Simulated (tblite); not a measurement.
## C$_{4}$H$_{7}$NS$_{2}$Si: geometry relaxation

System: C$_{4}$H$_{7}$NS$_{2}$Si.
Method: GFN2-xTB geometry optimisation, gas phase (tblite 0.8.0).

It belongs to a series of runs on one base structure; here: constitutional isomer.

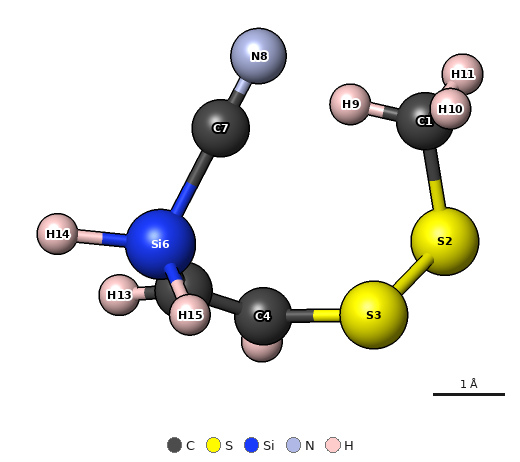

*The input geometry (ball-and-stick view, seen at a tilt; atoms are numbered from 1 in the order of the input).*

Bond lengths as drawn: C–C 1.33 Å, C–H 1.08 to 1.10 Å, C–N 1.17 Å, C–S 1.75 to 1.81 Å, C–Si 1.84 to 1.88 Å, H–Si 1.48 Å and S–S 2.04 Å.

**Summary**

- outcome: converged
- total energy: −631.3183 eV
- hardware: 1 CPU thread, shared host
- wall time: 8.3 s (CPU time 2.8 s; the host was busy)
- peak memory: 0.18 GiB

**Input file**
```
{"job": {"kind": "relax", "xc": "GFN2-xTB", "basis": "xTB"}, "charge": 0, "multiplicity": 1}
C      2.039000     0.709500     1.531400
S      2.608100    -0.737500     0.611900
S      0.855700    -1.675700     0.141000
C      0.510100    -0.838700    -1.354000
C     -0.648800    -0.247600    -1.646700
Si    -2.191500    -0.056000    -0.663300
C     -1.899100     0.953800     0.899900
N     -1.695200     1.586300     1.863800
H      1.442200     1.358100     0.884100
H      1.436600     0.410700     2.406900
H      2.893100     1.278500     1.882300
H      1.308800    -0.836200    -2.080500
H     -0.738500     0.231800    -2.615500
H     -3.185700     0.613000    -1.534200
H     -2.739200    -1.393600    -0.349100
```

The first line tells a small driver script what to run in tblite; the rest is the geometry in Å.

Command:
```bash
OMP_NUM_THREADS=1 python <driver script> task.json out
```

**What the program printed**
```
step      E/eV     max force
  0    -631.08010    2.980
  1    -630.93359    9.086
  2    -631.16821    0.792
  3    -631.18209    0.544
  4    -631.20060    0.406
  5    -631.21794    0.392
  6    -631.22823    0.358
  7    -631.23995    0.302
  8    -631.24698    0.219
  9    -631.25241    0.200
 10    -631.25713    0.173
 11    -631.26114    0.179
 12    -631.26380    0.158
 13    -631.26595    0.143
 14    -631.26852    0.150
 15    -631.27194    0.170
 16    -631.27551    0.169
 17    -631.27829    0.144
 18    -631.28058    0.158
 19    -631.28332    0.193
 20    -631.28650    0.195
 21    -631.28948    0.164
 22    -631.29216    0.148
 23    -631.29471    0.167
 24    -631.29723    0.140
 25    -631.29939    0.126
 26    -631.30088    0.081
 27    -631.30220    0.121
 28    -631.30391    0.129
 29    -631.30560    0.112
 30    -631.30675    0.084
 31    -631.30755    0.089
 32    -631.30840    0.105
 33    -631.30948    0.103
 34    -631.31047    0.089
 35    -631.31098    0.044
 36    -631.31121    0.042
 37    -631.31146    0.048
 38    -631.31182    0.056
 39    -631.31221    0.056
 40    -631.31250    0.039
 41    -631.31271    0.032
 42    -631.31293    0.057
 43    -631.31321    0.067
 44    -631.31345    0.055
 45    -631.31357    0.027
 46    -631.31364    0.017
 47    -631.31372    0.025
 48    -631.31382    0.026
 49    -631.31392    0.038
 50    -631.31400    0.028
 51    -631.31407    0.024
 52    -631.31414    0.025
 53    -631.31424    0.028
 54    -631.31440    0.046
 55    -631.31458    0.049
 56    -631.31476    0.034
 57    -631.31488    0.025
 58    -631.31495    0.018
 59    -631.31501    0.023
 60    -631.31511    0.034
 61    -631.31523    0.041
 62    -631.31534    0.028
 63    -631.31543    0.025
 64    -631.31551    0.023
 65    -631.31563    0.044
 66    -631.31578    0.050
 67    -631.31592    0.033
 68    -631.31600    0.021
 69    -631.31606    0.019
 70    -631.31613    0.031
 71    -631.31621    0.034
 72    -631.31629    0.032
 73    -631.31636    0.026
 74    -631.31646    0.029
 75    -631.31658    0.041
 76    -631.31671    0.054
 77    -631.31681    0.042
 78    -631.31685    0.023
 79    -631.31688    0.013
 80    -631.31691    0.028
 81    -631.31696    0.047
 82    -631.31702    0.060
 83    -631.31710    0.050
 84    -631.31715    0.027
 85    -631.31718    0.013
 86    -631.31720    0.019
 87    -631.31723    0.027
 88    -631.31726    0.024
 89    -631.31728    0.012
 90    -631.31729    0.010
 91    -631.31730    0.012
 92    -631.31731    0.015
 93    -631.31732    0.014
 94    -631.31734    0.011
 95    -631.31735    0.013
 96    -631.31737    0.014
 97    -631.31739    0.020
 98    -631.31742    0.021
 99    -631.31744    0.013
100    -631.31746    0.012
101    -631.31749    0.012
102    -631.31752    0.023
103    -631.31757    0.028
104    -631.31765    0.024
105    -631.31774    0.021
106    -631.31782    0.017
107    -631.31788    0.038
108    -631.31790    0.052
109    -631.31802    0.015
110    -631.31811    0.021
111    -631.31823    0.028
112    -631.31827    0.021
113    -631.31830    0.013
114    -631.31831    0.012
115    -631.31832    0.014
116    -631.31833    0.009
```

**Trajectory as extended XYZ (Å, eV, eV/Å), 7 of the 117 frames kept, from step=0 to step=116**
```
15
Properties=species:S:1:pos:R:3:forces:R:3 step=0 energy=-631.08010
C     2.0390    0.7095    1.5314   -0.6870   0.4080   0.4700
S     2.6081   -0.7375    0.6119    0.2550  -0.1780   0.0510
S     0.8557   -1.6757    0.1410    0.0400   0.0060   0.3570
C     0.5101   -0.8387   -1.3540   -0.6150   0.4030  -0.6490
C    -0.6488   -0.2476   -1.6467    0.8300   0.1520  -0.3540
Si   -2.1915   -0.0560   -0.6633   -1.1560  -0.3790   0.4570
C    -1.8991    0.9538    0.8999    0.5040   1.3780   2.1080
N    -1.6952    1.5863    1.8638   -0.5010  -1.6140  -2.4540
H     1.4422    1.3581    0.8841    0.0400  -0.1760   0.0620
H     1.4366    0.4107    2.4069    0.2600   0.0170  -0.4640
H     2.8931    1.2785    1.8823    0.1870  -0.1960  -0.0950
H     1.3088   -0.8362   -2.0805    0.2370  -0.0780   0.1150
H    -0.7385    0.2318   -2.6155    0.2760  -0.1140  -0.1230
H    -3.1857    0.6130   -1.5342    0.2100   0.1180   0.2820
H    -2.7392   -1.3936   -0.3491    0.1190   0.2520   0.2370
15
Properties=species:S:1:pos:R:3:forces:R:3 step=19 energy=-631.28332
C     2.0238    0.7231    1.5467   -0.0060  -0.0640  -0.0230
S     2.5489   -0.7898    0.6755   -0.0020  -0.0300   0.0390
S     0.7300   -1.5724    0.1725    0.0440  -0.0320   0.0930
C     0.4864   -0.7817   -1.3850   -0.0800   0.1760   0.0070
C    -0.6614   -0.2244   -1.7502   -0.0040   0.0180   0.0220
Si   -2.2173   -0.1288   -0.6976   -0.0600   0.0610   0.0820
C    -1.8228    0.8768    0.8374   -0.0540  -0.0340  -0.0890
N    -1.6455    1.5116    1.7743    0.0980  -0.0160   0.0000
H     1.4463    1.3427    0.8687   -0.0250   0.0440   0.0160
H     1.4311    0.4335    2.4068   -0.0540   0.0570   0.0380
H     2.9204    1.2427    1.8647    0.0420  -0.0400  -0.0320
H     1.3813   -0.7591   -1.9874    0.0520  -0.0340  -0.0760
H    -0.6973    0.2276   -2.7329   -0.0080  -0.0200  -0.0500
H    -3.2212    0.6675   -1.4164    0.0420  -0.0680   0.0170
H    -2.7073   -1.4131   -0.1991    0.0160  -0.0180  -0.0430
15
Properties=species:S:1:pos:R:3:forces:R:3 step=39 energy=-631.31221
C     2.0273    0.7289    1.5812   -0.0010  -0.0070  -0.0200
S     2.4574   -0.8573    0.7957    0.0060  -0.0060  -0.0220
S     0.6213   -1.4992    0.1905   -0.0040  -0.0080   0.0190
C     0.4556   -0.6991   -1.3770   -0.0160   0.0210  -0.0250
C    -0.6990   -0.1897   -1.7889   -0.0070  -0.0210   0.0060
Si   -2.2456   -0.1616   -0.7195   -0.0130   0.0380   0.0390
C    -1.7459    0.8305    0.7900   -0.0130  -0.0300  -0.0300
N    -1.4099    1.4405    1.6997    0.0130   0.0070   0.0020
H     1.4993    1.3495    0.8651   -0.0160   0.0430  -0.0090
H     1.4086    0.5479    2.4534   -0.0070  -0.0010   0.0100
H     2.9640    1.1951    1.8645    0.0200  -0.0120   0.0210
H     1.3674   -0.6840   -1.9557    0.0400  -0.0010  -0.0010
H    -0.7419    0.2334   -2.7845    0.0270  -0.0090   0.0150
H    -3.2967    0.5965   -1.3991   -0.0110   0.0010   0.0000
H    -2.6664   -1.4749   -0.2373   -0.0190  -0.0160  -0.0050
15
Properties=species:S:1:pos:R:3:forces:R:3 step=58 energy=-631.31495
C     2.0410    0.7393    1.5818    0.0000   0.0100   0.0070
S     2.4636   -0.8374    0.7744    0.0110  -0.0100   0.0110
S     0.6195   -1.4895    0.2073   -0.0020   0.0100  -0.0020
C     0.4429   -0.6945   -1.3612    0.0050  -0.0020  -0.0080
C    -0.7153   -0.2039   -1.7849    0.0010  -0.0110  -0.0090
Si   -2.2708   -0.1713   -0.7276    0.0090   0.0040   0.0040
C    -1.7395    0.8072    0.7782   -0.0030  -0.0090   0.0000
N    -1.3651    1.4164    1.6733   -0.0060   0.0020   0.0100
H     1.5487    1.3937    0.8692    0.0020   0.0100  -0.0050
H     1.3926    0.5492    2.4304   -0.0140  -0.0020   0.0030
H     2.9783    1.1743    1.9104    0.0170  -0.0040   0.0010
H     1.3621   -0.6643   -1.9292    0.0030  -0.0040  -0.0130
H    -0.7459    0.2154   -2.7821   -0.0040   0.0060  -0.0010
H    -3.3107    0.6091   -1.3998   -0.0040  -0.0090   0.0030
H    -2.7059   -1.4871   -0.2622   -0.0150   0.0090   0.0000
15
Properties=species:S:1:pos:R:3:forces:R:3 step=77 energy=-631.31681
C     2.0676    0.7580    1.5941    0.0000   0.0080  -0.0010
S     2.4732   -0.8173    0.7742    0.0040  -0.0110  -0.0040
S     0.6268   -1.4631    0.2083   -0.0120   0.0100   0.0010
C     0.4367   -0.6940   -1.3717    0.0050   0.0010   0.0060
C    -0.7312   -0.2280   -1.7976    0.0050   0.0070   0.0030
Si   -2.2825   -0.1766   -0.7344    0.0100   0.0080   0.0120
C    -1.7443    0.7784    0.7843    0.0070   0.0180   0.0300
N    -1.3784    1.3740    1.6926   -0.0120  -0.0250  -0.0320
H     1.6518    1.4513    0.8693    0.0010   0.0030   0.0000
H     1.3591    0.5786    2.3961   -0.0030  -0.0040  -0.0080
H     3.0027    1.1393    1.9901   -0.0010   0.0010   0.0010
H     1.3509   -0.6630   -1.9479    0.0000  -0.0120   0.0010
H    -0.7728    0.1709   -2.8030   -0.0030   0.0010   0.0000
H    -3.3067    0.6282   -1.4023   -0.0050  -0.0010  -0.0010
H    -2.7573   -1.4803   -0.2740    0.0050  -0.0060  -0.0070
15
Properties=species:S:1:pos:R:3:forces:R:3 step=97 energy=-631.31739
C     2.0772    0.7664    1.5907   -0.0050  -0.0020  -0.0020
S     2.4704   -0.8149    0.7748    0.0030   0.0010   0.0020
S     0.6170   -1.4478    0.2172   -0.0030  -0.0030  -0.0010
C     0.4320   -0.6953   -1.3709    0.0050   0.0000   0.0000
C    -0.7329   -0.2248   -1.8002   -0.0050   0.0050   0.0010
Si   -2.2834   -0.1723   -0.7357   -0.0010  -0.0150  -0.0100
C    -1.7485    0.7666    0.7928    0.0010   0.0110   0.0170
N    -1.3871    1.3521    1.7091   -0.0010  -0.0050  -0.0050
H     1.6989    1.4733    0.8586    0.0070   0.0030  -0.0080
H     1.3391    0.5969    2.3675   -0.0040  -0.0010   0.0050
H     3.0070    1.1244    2.0197   -0.0030  -0.0010  -0.0060
H     1.3451   -0.6804   -1.9493    0.0050   0.0000   0.0030
H    -0.7739    0.1637   -2.8096   -0.0050   0.0020   0.0050
H    -3.3133    0.6331   -1.3945    0.0060   0.0010  -0.0010
H    -2.7518   -1.4848   -0.2920   -0.0010   0.0030   0.0000
15
Properties=species:S:1:pos:R:3:forces:R:3 step=116 energy=-631.31833
C     2.0765    0.7751    1.5513   -0.0010   0.0000   0.0010
S     2.4596   -0.8425    0.8039    0.0000   0.0000  -0.0020
S     0.6079   -1.4633    0.2285   -0.0010  -0.0010   0.0020
C     0.4378   -0.6916   -1.3519    0.0000   0.0000   0.0010
C    -0.7229   -0.2110   -1.7813   -0.0010   0.0020   0.0000
Si   -2.2816   -0.1759   -0.7282    0.0000  -0.0040  -0.0070
C    -1.7618    0.7384    0.8207    0.0020   0.0060   0.0070
N    -1.4095    1.3117    1.7481    0.0010  -0.0070  -0.0010
H     1.7916    1.4782    0.7741    0.0010  -0.0020   0.0040
H     1.2725    0.6587    2.2708    0.0010   0.0020  -0.0030
H     2.9852    1.1033    2.0442   -0.0030   0.0020  -0.0020
H     1.3563   -0.6690   -1.9214    0.0010  -0.0010  -0.0010
H    -0.7574    0.1948   -2.7841    0.0000   0.0000   0.0010
H    -3.3020    0.6450   -1.3825   -0.0010   0.0000  -0.0030
H    -2.7567   -1.4955   -0.3141    0.0010   0.0050   0.0030
```

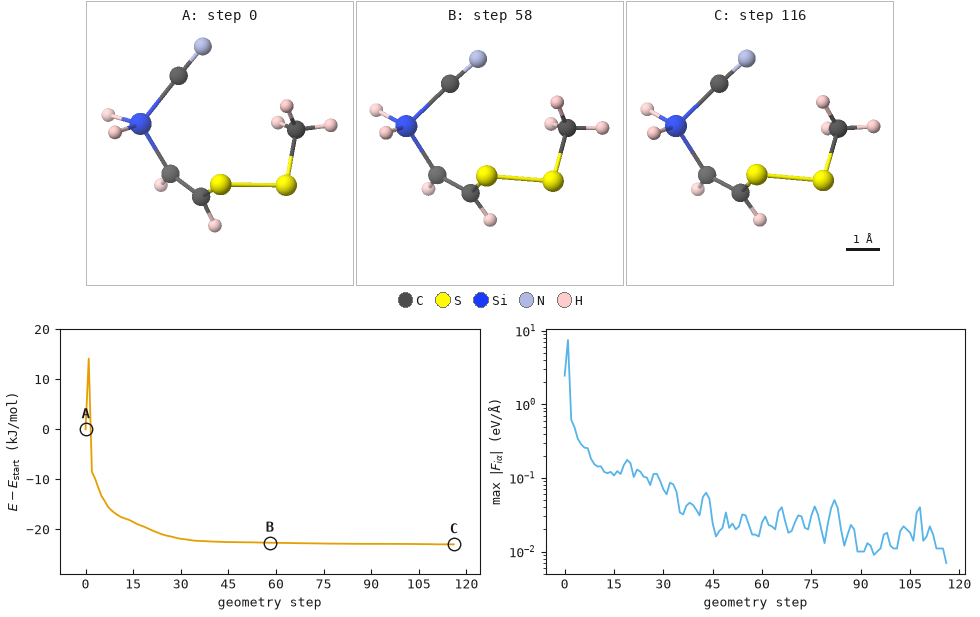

*Frames of the relaxation (ball-and-stick view, seen at a tilt) above the curves, on which the letters mark them (steps are counted from 0).*

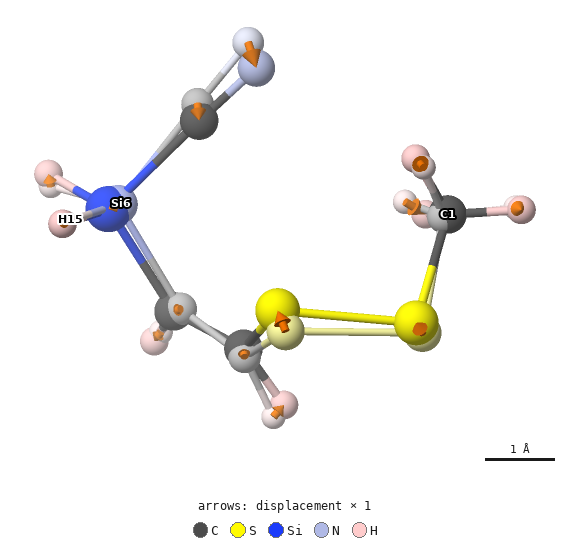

*Start (faint) and end (solid) with the displacements as orange arrows, at true length (ball-and-stick view, seen at a tilt). The two geometries are laid on each other by the best rigid fit.*

After 116 geometry steps the energy has fallen by 23.0 kJ/mol. The largest force component goes from 2.5 to 0.007 eV/Å. N8 moves most after the best rigid fit: 0.41 Å. By element the largest moves are N 0.41 Å, H 0.39 Å, S 0.34 Å, C 0.27 Å, Si 0.16 Å. Among the contacts that change: C5–Si6 1.839 → 1.881 Å, C7–N8 1.171 → 1.146 Å, S3–C4 1.748 → 1.767 Å, C1–H10 1.104 → 1.085 Å. Among the angles that change: Si6–C5–H13 111.2° → 119.0°, C4–C5–Si6 131.1° → 123.4°, C5–Si6–C7 111.7° → 104.0°. (Atoms are counted from 1 in the order of the input.)

Hardware: one thread of Intel Xeon at 2.5 GHz. The machine was shared with other jobs.
